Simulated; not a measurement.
# UBCCD(T)/6-31G (density fitting with def2-universal-jkfit, cc-pVTZ-rifit for correlation) run of C3H7 (methylethyl)

What is the energy difference between two shapes of C3H7 (methylethyl) at UBCCD(T)/6-31G (density fitting with def2-universal-jkfit, cc-pVTZ-rifit for correlation)? 

The calculation is run with an electronic-structure code.

## 1. The molecule

C3H7 has 10 atoms, charge 0, and is taken as a doublet. As SMILES, `C[CH]C`. The shape is that of a PBE0-D4/def2-TZVP optimisation.

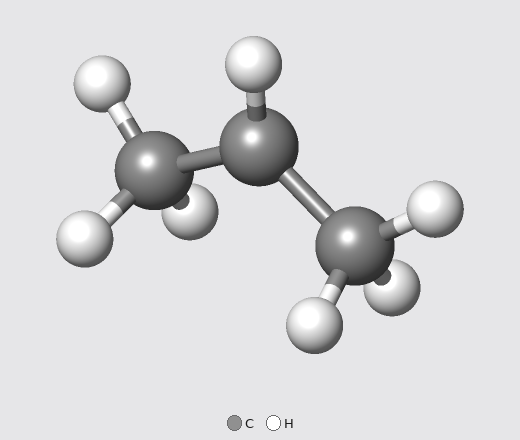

Viewed from a chosen angle; carbon grey, hydrogen white.

## 2. Energy and gradient at UBCCD(T)/6-31G (density fitting with def2-universal-jkfit, cc-pVTZ-rifit for correlation)

Input file molecule.yaml:

```yaml
crystal:
  periodic: [false, false, false]
  atoms:
    - {symbol: C, position_ang: [-0.670800, 0.774700, -0.789100]}
    - {symbol: C, position_ang: [0.422000, -0.150000, -0.409900]}
    - {symbol: C, position_ang: [0.462500, -0.759500, 0.939200]}
    - {symbol: H, position_ang: [-1.652400, 0.364700, -0.523700]}
    - {symbol: H, position_ang: [-0.672300, 0.993600, -1.858600]}
    - {symbol: H, position_ang: [-0.593400, 1.739600, -0.262500]}
    - {symbol: H, position_ang: [1.301400, -0.211400, -1.041000]}
    - {symbol: H, position_ang: [-0.510700, -1.180900, 1.217600]}
    - {symbol: H, position_ang: [1.208800, -1.552900, 1.010400]}
    - {symbol: H, position_ang: [0.704900, -0.018000, 1.717600]}
basis:
  gaussian:
    orbitals: 6-31G
    fitting: {mean_field: def2-universal-jkfit, correlation: cc-pVTZ-rifit}
output: {forces: true, orbitals: {seedname: orbitals}}
correlation: {method: bccd_t, frozen_orbitals: {C: 1, H: 0}}
magnetization: {spin_polarized: true, initial_magnetization: 1}
```

Command:

```console
$ dft run molecule.yaml --threads 1 --pin off --max-ram 2610MiB --events-out events.jsonl --progress --plain --runs-dir runs
```

Output, cut to the lines that bear on the results:

```text
Warning: RAYON_NUM_THREADS=1 ignored (pool sized by the plan → 1); use --threads N
Functional definition: HF
  name "HF"
[...]
351 factors; integrals over basis functions are off by at most 4.3e-2 eV
453 factors; integrals over basis functions are off by at most 1.1e-3 eV
[...]
mean field -3199.80917576 eV, -117.5908183006 hartree, gradient 8.9e-7 eV, S^2 0.764991; 0 other end points of the search recorded, 0 dependent functions left out
3 core orbitals not correlated: weight in the atoms' cores, before any rotation towards them, 1.000 or more for the frozen orbitals, at most 0.000 for the correlated occupied ones
reference -3199.80917576 eV, -117.5908183006 hartree; 10, 9 occupied and 28, 29 virtual orbitals, 453 factors
second order -6.92083074 eV of doubles, -0.00000000 eV of singles
cycle   1  -7.71074409 eV  change   -7.9e-1 eV  update   6.4e-2
[...]
cycle  11  -8.07766909 eV  change   -2.9e-7 eV  update   2.0e-6
perturbative correction -0.16685711 eV, -0.0061318857 hartree
[...]
Total energy: -3208.05370196 eV, -117.8937990501 hartree
Atom 0 at    -0.670800     0.774700    -0.789100 Å, force    -0.433970     0.474723    -0.123068 eV/Å
Atom 1 at     0.422000    -0.150000    -0.409900 Å, force     0.382625    -0.269602    -0.487076 eV/Å
Atom 2 at     0.462500    -0.759500     0.939200 Å, force     0.052137    -0.184480     0.626395 eV/Å
Atom 3 at    -1.652400     0.364700    -0.523700 Å, force    -0.354439    -0.174858     0.069401 eV/Å
Atom 4 at    -0.672300     0.993600    -1.858600 Å, force    -0.009436     0.060036    -0.401838 eV/Å
Atom 5 at    -0.593400     1.739600    -0.262500 Å, force     0.017400     0.357373     0.169054 eV/Å
Atom 6 at     1.301400    -0.211400    -1.041000 Å, force     0.330272    -0.017530    -0.232400 eV/Å
Atom 7 at    -0.510700    -1.180900     1.217600 Å, force    -0.348264    -0.180718     0.075431 eV/Å
Atom 8 at     1.208800    -1.552900     1.010400 Å, force     0.265704    -0.311885     0.013446 eV/Å
Atom 9 at     0.704900    -0.018000     1.717600 Å, force     0.097969     0.246942     0.290654 eV/Å
Dipole moment:     0.004822     0.029093     0.022673 e Å
```

Wall time 6.9 s (1 thread of Arm Neoverse V1, shared host); peak memory 0.21 GiB.

## 3. The distorted shape at the same level

Input file molecule.yaml:

```yaml
crystal:
  periodic: [false, false, false]
  atoms:
    - {symbol: C, position_ang: [-0.703286, 0.809329, -0.744209]}
    - {symbol: C, position_ang: [0.369781, -0.119090, -0.386518]}
    - {symbol: C, position_ang: [0.491485, -0.805452, 0.932816]}
    - {symbol: H, position_ang: [-1.665122, 0.309411, -0.568556]}
    - {symbol: H, position_ang: [-0.575238, 0.891159, -1.820762]}
    - {symbol: H, position_ang: [-0.606505, 1.673540, -0.321287]}
    - {symbol: H, position_ang: [1.270632, -0.273822, -1.035842]}
    - {symbol: H, position_ang: [-0.486597, -1.113010, 1.110687]}
    - {symbol: H, position_ang: [1.306824, -1.418908, 1.042468]}
    - {symbol: H, position_ang: [0.741307, -0.074989, 1.760341]}
basis:
  gaussian:
    orbitals: 6-31G
    fitting: {mean_field: def2-universal-jkfit, correlation: cc-pVTZ-rifit}
output: {forces: true, orbitals: {seedname: orbitals}}
correlation: {method: bccd_t, frozen_orbitals: {C: 1, H: 0}}
magnetization: {spin_polarized: true, initial_magnetization: 1}
```

Command:

```console
$ dft run molecule.yaml --threads 1 --pin off --max-ram 2610MiB --events-out events.jsonl --progress --plain --runs-dir runs
```

Output, cut to the lines that bear on the results:

```text
Warning: RAYON_NUM_THREADS=1 ignored (pool sized by the plan → 1); use --threads N
Functional definition: HF
  name "HF"
[...]
351 factors; integrals over basis functions are off by at most 4.7e-2 eV
453 factors; integrals over basis functions are off by at most 1.1e-3 eV
[...]
mean field -3198.85474295 eV, -117.5557435417 hartree, gradient 1.1e-6 eV, S^2 0.766096; 0 other end points of the search recorded, 0 dependent functions left out
3 core orbitals not correlated: weight in the atoms' cores, before any rotation towards them, 1.000 or more for the frozen orbitals, at most 0.000 for the correlated occupied ones
reference -3198.85474295 eV, -117.5557435417 hartree; 10, 9 occupied and 28, 29 virtual orbitals, 453 factors
second order -6.84703449 eV of doubles, -0.00000000 eV of singles
cycle   1  -7.63316781 eV  change   -7.9e-1 eV  update   6.3e-2
[...]
cycle  11  -7.98913414 eV  change   -3.2e-7 eV  update   2.7e-6
[...]
Total energy: -3207.00557034 eV, -117.8552809234 hartree
Atom 0 at    -0.703286     0.809329    -0.744209 Å, force    -0.661467    -5.730588    -3.550223 eV/Å
Atom 1 at     0.369781    -0.119090    -0.386518 Å, force     3.343618    -1.548833    -0.194869 eV/Å
Atom 2 at     0.491485    -0.805452     0.932816 Å, force    -0.335287     4.179251     0.530502 eV/Å
Atom 3 at    -1.665122     0.309411    -0.568556 Å, force    -0.493526     0.392209     0.249614 eV/Å
Atom 4 at    -0.575238     0.891159    -1.820762 Å, force    -0.541028     0.659445    -0.695178 eV/Å
Atom 5 at    -0.606505     1.673540    -0.321287 Å, force     0.128796     6.011298     2.983364 eV/Å
Atom 6 at     1.270632    -0.273822    -1.035842 Å, force    -0.767025     0.488786    -0.005729 eV/Å
Atom 7 at    -0.486597    -1.113010     1.110687 Å, force    -1.885471    -1.854562     1.196378 eV/Å
Atom 8 at     1.306824    -1.418908     1.042468 Å, force     1.702568    -2.802261    -0.296979 eV/Å
Atom 9 at     0.741307    -0.074989     1.760341 Å, force    -0.491178     0.205255    -0.216881 eV/Å
Dipole moment:     0.005328     0.035341     0.015086 e Å
```

Run time: 6.9 s. Hardware: 1 thread of Arm Neoverse V1, shared host; peak memory 0.21 GiB.

## 4. Outcome

Level: UBCCD(T)/6-31G (density fitting with def2-universal-jkfit, cc-pVTZ-rifit for correlation), 3 core orbitals frozen.

| quantity | value |
| --- | --- |
| first shape: total energy | -117.89380 Eh |
| first shape: dipole moment (correlated density) | 0.18 D |
| first shape: HOMO energy (Hartree–Fock orbitals) (highest over α and β) | -8.75 eV |
| first shape: LUMO energy (Hartree–Fock orbitals) (lowest over α and β) | 4.49 eV |
| first shape: correlation energy (3 core orbitals frozen) | -303.0 mEh |
| first shape: (T) correction | -6.13 mEh |
| first shape: ⟨S²⟩ | 0.765 |
| first shape: T1 diagnostic | 0.008 |
| first shape: largest force on an atom | 0.676 eV/Å |
| distorted shape: total energy | -117.85528 Eh |
| distorted shape: dipole moment (correlated density) | 0.19 D |
| distorted shape: HOMO energy (Hartree–Fock orbitals) (highest over α and β) | -8.67 eV |
| distorted shape: LUMO energy (Hartree–Fock orbitals) (lowest over α and β) | 4.71 eV |
| distorted shape: correlation energy (3 core orbitals frozen) | -299.5 mEh |
| distorted shape: (T) correction | -5.94 mEh |
| distorted shape: ⟨S²⟩ | 0.766 |
| distorted shape: T1 diagnostic | 0.008 |
| distorted shape: largest force on an atom | 6.774 eV/Å |
| energy change with the atoms displaced | 1.048 eV |

**Reading.** With the atoms displaced the energy rises by 1.05 eV (24 kcal/mol). The first shape isn't relaxed at this level, so the change isn't measured from a minimum. The largest force (first shape) is 0.68 eV/Å: the shape isn't a stationary point for this species at this level. Mulliken charges (first shape) run from -0.44 on C3 to +0.14 on H9; they depend strongly on the basis. The triples (first shape) make up 2.0 % of the correlation energy. Mulliken charges (distorted shape) run from -0.43 on C3 to +0.15 on H6; they depend strongly on the basis. The triples (distorted shape) make up 2.0 % of the correlation energy.
